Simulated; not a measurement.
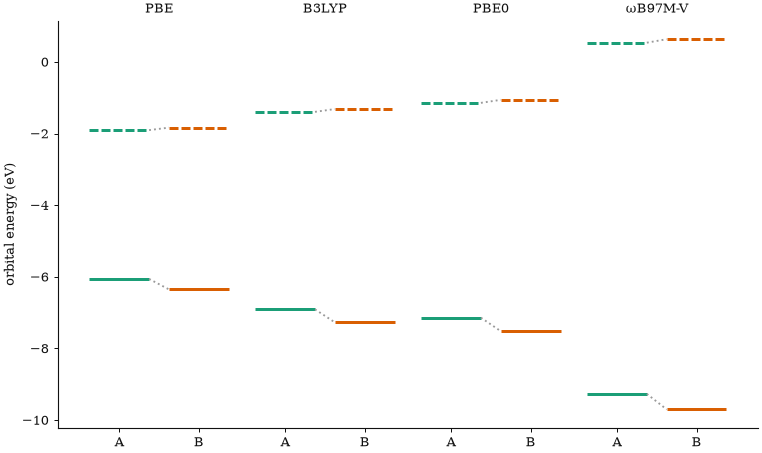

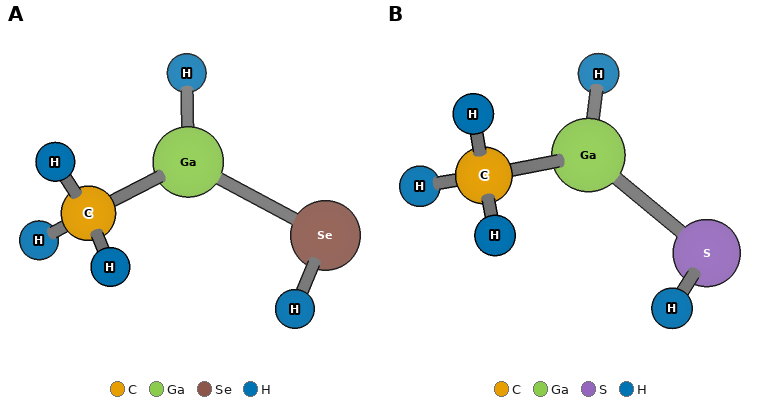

One change: A, CH₅GaSe (SMILES [CH3][GaH][SeH]), becomes B, CH₅GaS (SMILES [CH3][GaH][SH]). SeH on Ga is replaced by SH. HOMO (solid) and LUMO (dashed) computed in def2-TZVPP at PBE0-D4/def2-TZVP geometries, both minima by their frequencies, gas phase. Empty levels above zero depend strongly on the basis.

What does the change do to HOMO and LUMO?

Answer. PBE: the HOMO falls by 0.29 eV, the LUMO rises by 0.07 eV, and the separation goes from 4.16 to 4.52 eV. B3LYP: the HOMO falls by 0.36 eV, the LUMO rises by 0.08 eV, and the separation goes from 5.52 to 5.96 eV. PBE0: the HOMO falls by 0.38 eV, the LUMO rises by 0.08 eV, and the separation goes from 6.00 to 6.46 eV. ωB97M-V: the HOMO falls by 0.44 eV, the LUMO rises by 0.10 eV, and the separation goes from 9.81 to 10.34 eV.

Do the functionals agree on the effect?

Answer. They agree on the direction for both levels; the HOMO shift lies between −0.44 and −0.29 eV and the LUMO shift between 0.07 and 0.10 eV, while the separations themselves differ by up to 5.8 eV between functionals.
